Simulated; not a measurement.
## Run report: C2H6ClGa, geometry relaxation (part 2 of 2)

C2H6ClGa; RKS PBE0-D4/def2-SVP. The input holds or restrains some coordinates.

Geometry of the input (Å):
```
Ga -0.8131  1.6410  1.5216
C  0.5400  -0.0419  -0.2810
C  -0.3535  -0.9615  -1.0146
H  -0.7119  -0.2427  1.8950
Cl 0.9893  2.7598  1.9601
H  1.3180  -0.4588  0.3387
H  0.7672  0.9093  -0.7458
H  0.1303  -1.2927  -1.9427
H  -1.2819  -0.4659  -1.3046
H  -0.5844  -1.8466  -0.4267
```

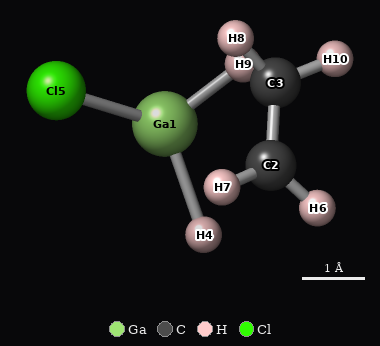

Fig. 1: The geometry at step 15 of the log (ball-and-stick view, seen at a tilt; atoms are numbered from 1 in the order of the input).

### Trajectory as extended XYZ, continued
```
10
Properties=species:S:1:pos:R:3:forces:R:3 step=7 energy=-67044.60066
Ga   -1.1260    1.4468    1.0219    0.0198  -0.1299   0.7832
C     0.7538   -0.3172   -0.1037    0.1594  -0.1974   1.1646
C    -0.3441   -0.8212   -0.9220    0.4985  -0.0567  -0.1278
H    -0.6280   -0.1359    1.9940    0.5587   0.5803  -1.5841
Cl    0.6588    2.8439    1.3019   -0.3436  -0.1717  -0.1576
H     1.5559   -0.9671    0.2718   -0.2821  -0.1228  -0.0491
H     1.0313    0.7506   -0.0408   -0.2125  -0.1976  -0.1613
H    -0.0932   -0.6983   -2.0023   -0.2141   0.1235   0.1687
H    -1.2743   -0.2107   -0.7765   -0.0760   0.0574  -0.0254
H    -0.5342   -1.8910   -0.7443   -0.1080   0.1150  -0.0113
10
Properties=species:S:1:pos:R:3:forces:R:3 step=8 energy=-67044.69540
Ga   -1.1570    1.3516    1.0072    0.1633  -0.1425   0.8415
C     0.7965   -0.3491   -0.0902    0.0457  -0.4760   1.0903
C    -0.3298   -0.7738   -0.9041    0.5037  -0.0385  -0.0609
H    -0.5759   -0.1799    2.0147    0.4437   0.7034  -1.5640
Cl    0.5425    2.8868    1.1514   -0.4433  -0.3508  -0.1647
H     1.5227   -1.0596    0.3175   -0.2113  -0.1353   0.0143
H     1.1374    0.6895   -0.0319   -0.0929   0.1176  -0.1714
H    -0.1273   -0.5960   -1.9775   -0.1372   0.1826  -0.0557
H    -1.2441   -0.1306   -0.7138   -0.1327   0.0864   0.0333
H    -0.5651   -1.8387   -0.7732   -0.1390   0.0532   0.0372
10
Properties=species:S:1:pos:R:3:forces:R:3 step=9 energy=-67044.81406
Ga   -1.2003    1.2508    1.0045    0.4005  -0.2778   0.9088
C     0.8312   -0.3720   -0.0689    0.1579  -0.5116   0.8914
C    -0.3053   -0.7247   -0.8938    0.4584  -0.0953  -0.1934
H    -0.5068   -0.2010    2.0578    0.1974   0.8230  -1.6064
Cl    0.4310    2.8639    0.9931   -0.4923  -0.3903  -0.1407
H     1.4680   -1.1411    0.3936   -0.3016   0.1318  -0.0436
H     1.2412    0.6468   -0.0557   -0.0576  -0.0961  -0.0966
H    -0.1487   -0.4855   -1.9684   -0.0919   0.1448   0.1914
H    -1.2150   -0.0527   -0.6626   -0.1647   0.0534   0.0629
H    -0.5953   -1.7846   -0.7997   -0.1061   0.2182   0.0262
10
Properties=species:S:1:pos:R:3:forces:R:3 step=10 energy=-67044.94283
Ga   -1.2043    1.1711    1.0020    0.5571  -0.5841   0.9083
C     0.8700   -0.4040   -0.0603    0.0195  -0.3823   0.7705
C    -0.2719   -0.6808   -0.8820    0.2219  -0.1308  -0.2245
H    -0.4549   -0.2378    2.0750   -0.0267   1.0388  -1.5883
Cl    0.3090    2.8615    0.8410   -0.4222  -0.3954  -0.0822
H     1.4004   -1.2066    0.4644   -0.1179   0.1444  -0.0078
H     1.3294    0.5891   -0.0788    0.1251  -0.0769  -0.0086
H    -0.1663   -0.3731   -1.9398   -0.0215   0.1444   0.1056
H    -1.1889    0.0025   -0.5997   -0.2485   0.1291   0.1190
H    -0.6225   -1.7218   -0.8219   -0.0867   0.1128   0.0081
10
Properties=species:S:1:pos:R:3:forces:R:3 step=11 energy=-67045.04819
Ga   -1.2340    1.0773    0.9562    0.9088  -0.6565   1.2840
C     0.9137   -0.4406   -0.0417   -0.5394  -0.0793   0.0889
C    -0.2440   -0.6371   -0.8714    0.5847  -0.1064  -0.0045
H    -0.3827   -0.2087    2.1049   -0.3895   1.0518  -1.5740
Cl    0.1818    2.8051    0.7110   -0.3477  -0.2123  -0.0763
H     1.3506   -1.2672    0.5225   -0.0520   0.0882   0.0597
H     1.4480    0.5179   -0.0944    0.0535  -0.2638   0.0735
H    -0.1821   -0.2427   -1.9054    0.0171   0.0894   0.2664
H    -1.1983    0.0581   -0.5230   -0.2167  -0.1334  -0.1421
H    -0.6531   -1.6621   -0.8587   -0.0187   0.2224   0.0242
10
Properties=species:S:1:pos:R:3:forces:R:3 step=12 energy=-67045.13238
Ga   -1.1940    1.0538    1.0003    0.8949  -0.9046   0.9557
C     0.9209   -0.4829   -0.0382   -0.1452  -0.1911   0.3975
C    -0.2157   -0.6137   -0.8780    0.1134  -0.0344   0.0764
H    -0.3209   -0.2275    2.1379   -0.4914   1.2056  -1.5543
Cl    0.0477    2.8617    0.5791   -0.2290  -0.2739   0.0447
H     1.2843   -1.3226    0.5668   -0.0777   0.2079  -0.0921
H     1.5173    0.4326   -0.0882    0.1142  -0.1016   0.0809
H    -0.1612   -0.1438   -1.8708    0.0399   0.1291   0.0387
H    -1.2196    0.0592   -0.4961   -0.1513  -0.0336   0.0836
H    -0.6588   -1.6167   -0.9129   -0.0677  -0.0034  -0.0312
10
Properties=species:S:1:pos:R:3:forces:R:3 step=13 energy=-67045.20169
Ga   -1.1752    1.0118    0.9666    1.1620  -0.7789   1.2472
C     0.9380   -0.5583   -0.0240   -0.3358   0.4412  -0.0263
C    -0.1859   -0.5890   -0.8809    0.3517  -0.1447  -0.3950
H    -0.2015   -0.1201    2.1786   -0.8032   1.0979  -1.5936
Cl   -0.1038    2.8920    0.4600   -0.2012  -0.2831   0.0561
H     1.2100   -1.4158    0.5872    0.0408  -0.0760   0.0673
H     1.6004    0.3197   -0.0335   -0.0540  -0.2719   0.0683
H    -0.1568    0.0346   -1.8057    0.0746  -0.2876   0.5058
H    -1.2728    0.0076   -0.4167   -0.2900  -0.0389   0.0484
H    -0.6524   -1.5825   -1.0316    0.0552   0.3422   0.0218
10
Properties=species:S:1:pos:R:3:forces:R:3 step=14 energy=-67045.25816
Ga   -1.1558    0.9862    0.9622    1.3607  -0.8422   1.2471
C     0.9425   -0.6163   -0.0080   -0.2938   0.3040  -0.1190
C    -0.1543   -0.5566   -0.8881    0.6392  -0.2101  -0.2871
H    -0.0933   -0.0209    2.2090   -1.0590   1.0194  -1.5969
Cl   -0.2477    2.8982    0.3298   -0.1507  -0.2149   0.0902
H     1.1439   -1.5102    0.5938   -0.0257   0.1476  -0.1062
H     1.6769    0.2044    0.0140   -0.1969  -0.2499   0.0837
H    -0.1258    0.1814   -1.7220    0.0477  -0.3625   0.4573
H    -1.3490   -0.0469   -0.3423   -0.3376   0.0477   0.1122
H    -0.6374   -1.5192   -1.1484    0.0160   0.3609   0.1188
10
Properties=species:S:1:pos:R:3:forces:R:3 step=15 energy=-67045.34915
Ga   -1.1027    0.9825    0.9467    1.4005  -1.3968   1.2665
C     0.9592   -0.6780   -0.0039   -1.0436   0.8356  -1.0286
C    -0.1082   -0.5362   -0.9032    1.5216  -0.5043   0.2980
H     0.0046    0.0476    2.2108   -1.2954   1.0860  -1.5284
Cl   -0.4118    2.9074    0.2263    0.0247   0.1619   0.0385
H     1.0776   -1.5704    0.5774    0.1150  -0.6537   0.3902
H     1.7259    0.0916    0.0802    0.0409   0.1054   0.0513
H    -0.0716    0.2711   -1.6448   -0.0204  -0.0157   0.0715
H    -1.4406   -0.0708   -0.2606   -0.5824   0.2505   0.2928
H    -0.6324   -1.4448   -1.2288   -0.1610   0.1313   0.1481
10
Properties=species:S:1:pos:R:3:forces:R:3 step=16 energy=-67045.58858
Ga   -1.0555    0.9583    0.9223    1.8098  -1.2181   1.0780
C     0.9946   -0.7288   -0.0069   -1.3186   0.1393  -0.9395
C    -0.0356   -0.5277   -0.9305    2.1578  -0.5935   0.2969
H     0.0861    0.0817    2.1977   -1.5406   1.2475  -1.3930
Cl   -0.5596    2.9412    0.1374   -0.0562  -0.1963   0.2598
H     1.0331   -1.6526    0.6046    0.0896   0.4156  -0.3800
H     1.7974    0.0102    0.1222   -0.2251  -0.0835   0.0746
H    -0.0162    0.3541   -1.6000    0.0235  -0.3446   0.2489
H    -1.6088   -0.0512   -0.1670   -0.8716   0.2896   0.4220
H    -0.6355   -1.3853   -1.2798   -0.0685   0.3440   0.3323
10
Properties=species:S:1:pos:R:3:forces:R:3 step=17 energy=-67045.94383
Ga   -1.0424    0.9446    0.8869    1.9566  -1.3105   1.0405
C     1.0152   -0.7477   -0.0156   -1.1166   0.6681  -1.2711
C     0.0370   -0.5496   -0.9586    1.6624  -0.5306   0.3625
H     0.1104    0.1027    2.1754   -1.6732   1.3044  -1.3042
Cl   -0.5814    2.9528    0.1466   -0.0811  -0.2851   0.2623
H     1.0377   -1.6518    0.5752    0.1208  -0.4126   0.2159
H     1.7991   -0.0083    0.1484    0.0348   0.1107   0.1059
H     0.0342    0.3438   -1.5895    0.0475   0.0045  -0.0638
H    -1.7901   -0.0181   -0.1035   -0.7811   0.3455   0.4678
H    -0.6196   -1.3683   -1.2654   -0.1701   0.1057   0.1844
10
Properties=species:S:1:pos:R:3:forces:R:3 step=18 energy=-67046.22107
Ga   -1.0363    0.9283    0.8450    1.9960  -1.3247   1.1957
C     1.0389   -0.7565   -0.0311   -0.1764   0.1045  -0.2542
C     0.1168   -0.5766   -0.9950    0.1145  -0.2085  -0.2132
H     0.1192    0.1113    2.1470   -1.7309   1.3211  -1.2790
Cl   -0.5919    2.9574    0.1664   -0.0710  -0.3054   0.2013
H     1.0496   -1.6707    0.5745    0.1156   0.1087  -0.0760
H     1.8063   -0.0020    0.1651    0.0091  -0.0427   0.0669
H     0.0766    0.3400   -1.5991    0.1441  -0.1637  -0.0683
H    -1.9646    0.0306   -0.0312   -0.5676   0.2790   0.3521
H    -0.6147   -1.3618   -1.2416    0.1666   0.2318   0.0746
10
Properties=species:S:1:pos:R:3:forces:R:3 step=19 energy=-67046.36929
Ga   -1.0424    0.9078    0.8168    1.9132  -1.3585   1.3330
C     1.0557   -0.7590   -0.0386    0.3657   0.0943   0.1711
C     0.1677   -0.5942   -1.0181   -0.5380   0.1047  -0.5208
H     0.1216    0.1195    2.1289   -1.7670   1.2705  -1.2989
Cl   -0.5935    2.9449    0.1912   -0.0379  -0.2357   0.1095
H     1.0629   -1.6666    0.5710    0.0706   0.0312   0.0304
H     1.8179   -0.0024    0.1686    0.0423  -0.0522   0.0477
H     0.1301    0.3121   -1.6334    0.1666  -0.0666  -0.0960
H    -2.1316    0.0928    0.0471   -0.2706   0.2215   0.2809
H    -0.5884   -1.3548   -1.2336    0.0551  -0.0092  -0.0570
10
Properties=species:S:1:pos:R:3:forces:R:3 step=20 energy=-67046.46047
Ga   -1.0621    0.8688    0.7922    1.9083  -1.3388   1.5197
C     1.0905   -0.7365   -0.0455    0.0493   0.1429  -0.0159
C     0.1908   -0.5928   -1.0258   -0.3312   0.0438  -0.3383
H     0.0722    0.0581    2.1166   -1.7226   1.2970  -1.3131
Cl   -0.5583    2.8969    0.1984   -0.0014  -0.1496   0.0552
H     1.0828   -1.6123    0.6080    0.0720  -0.0075  -0.0049
H     1.8687    0.0130    0.1264    0.0061  -0.0203   0.0524
H     0.1786    0.2794   -1.6870    0.1382  -0.0076  -0.0707
H    -2.2909    0.1780    0.1330   -0.1444   0.0680   0.1327
H    -0.5723   -1.3526   -1.2163    0.0258  -0.0278  -0.0171
10
Properties=species:S:1:pos:R:3:forces:R:3 step=21 energy=-67046.49083
Ga   -1.1046    0.8146    0.8042    1.9484  -1.1161   1.4784
C     1.0868   -0.7337   -0.0401   -0.3201   0.1269  -0.4401
C     0.2210   -0.5747   -1.0633    0.1301   0.0040   0.0596
H     0.1223    0.1330    2.1189   -1.8968   0.9990  -1.3195
Cl   -0.5544    2.8194    0.1854   -0.0383  -0.0221  -0.0330
H     1.0484   -1.6071    0.6160   -0.0311   0.0299   0.0206
H     1.8807   -0.0049    0.1526   -0.0153  -0.0312  -0.0092
H     0.3065    0.2653   -1.7623   -0.0158   0.0088   0.0953
H    -2.4436    0.1971    0.2606    0.1775   0.0498   0.1698
H    -0.5631   -1.3089   -1.2721    0.0615  -0.0490  -0.0220
10
Properties=species:S:1:pos:R:3:forces:R:3 step=22 energy=-67046.50323
Ga   -1.0996    0.8413    0.8079    1.9709  -1.2159   1.5710
C     1.0669   -0.7409   -0.0380   -0.2154   0.1347  -0.3413
C     0.2555   -0.5580   -1.0977   -0.0524   0.0094   0.1110
H     0.1001    0.1156    2.1240   -1.7329   1.1684  -1.3360
Cl   -0.5531    2.8065    0.0517   -0.0839  -0.1799   0.0557
H     0.9925   -1.6226    0.6023    0.0020  -0.0399  -0.0089
H     1.8554   -0.0235    0.2051   -0.0056   0.0229   0.0244
H     0.3504    0.3193   -1.7450    0.0330  -0.0176  -0.0140
H    -2.4619    0.1592    0.4559    0.0719   0.1141  -0.0491
H    -0.5062   -1.2968   -1.3662    0.0124   0.0038  -0.0129
10
Properties=species:S:1:pos:R:3:forces:R:3 step=23 energy=-67046.50933
Ga   -1.0861    0.8416    0.8127    2.0387  -1.1672   1.5957
C     1.0605   -0.7665   -0.0350   -0.2260   0.0903  -0.2340
C     0.2474   -0.5574   -1.0870    0.0379   0.0359  -0.0175
H     0.1569    0.1742    2.1194   -1.8335   1.0640  -1.3299
Cl   -0.6207    2.8145    0.0521    0.0129  -0.0156  -0.0046
H     0.9877   -1.6694    0.5778    0.0015   0.0128   0.0049
H     1.8390   -0.0486    0.2380    0.0119  -0.0146  -0.0208
H     0.3565    0.3317   -1.7154   -0.0144   0.0086  -0.0167
H    -2.4339    0.1705    0.4249   -0.0296  -0.0134   0.0022
H    -0.5072   -1.2905   -1.3874    0.0007  -0.0009   0.0207
```

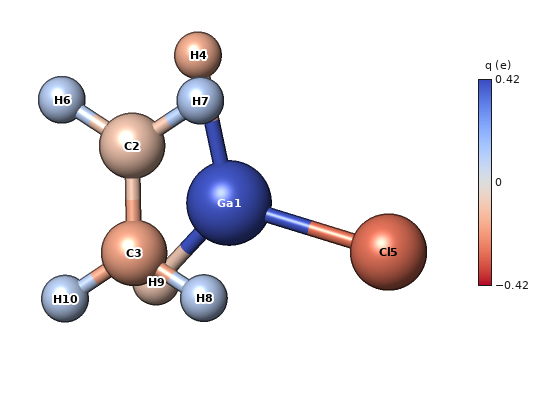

Fig. 2: Mulliken charges, as the colour of each atom (ball-and-stick view, seen at a tilt; atoms are numbered from 1 in the order of the input). By element: Ga +0.40, C −0.18 to −0.10, H −0.16 to +0.11 and Cl −0.28 e.

### Summary

```json
{"quantity": "outcome", "value": "converged under the restraints of the input"}
{"quantity": "total energy", "value": "−67046.5094 eV"}
{"quantity": "mean-field energy", "value": "−67046.3105 eV"}
{"quantity": "dispersion energy", "value": "−0.1989 eV"}
{"quantity": "SCF solution under orbital rotations", "value": "stable"}
{"quantity": "largest force (length of the vector) at the end, held atoms and coordinates included", "value": "2.840 eV/Å"}
{"quantity": "dipole moment", "value": "2.68 D"}
{"quantity": "hardware", "value": "4 threads of Arm Neoverse V1, 23 GiB of memory available, shared host"}
{"quantity": "wall time", "value": "48 s (CPU time 2.8 min)"}
{"quantity": "peak memory", "value": "0.26 GiB"}
```
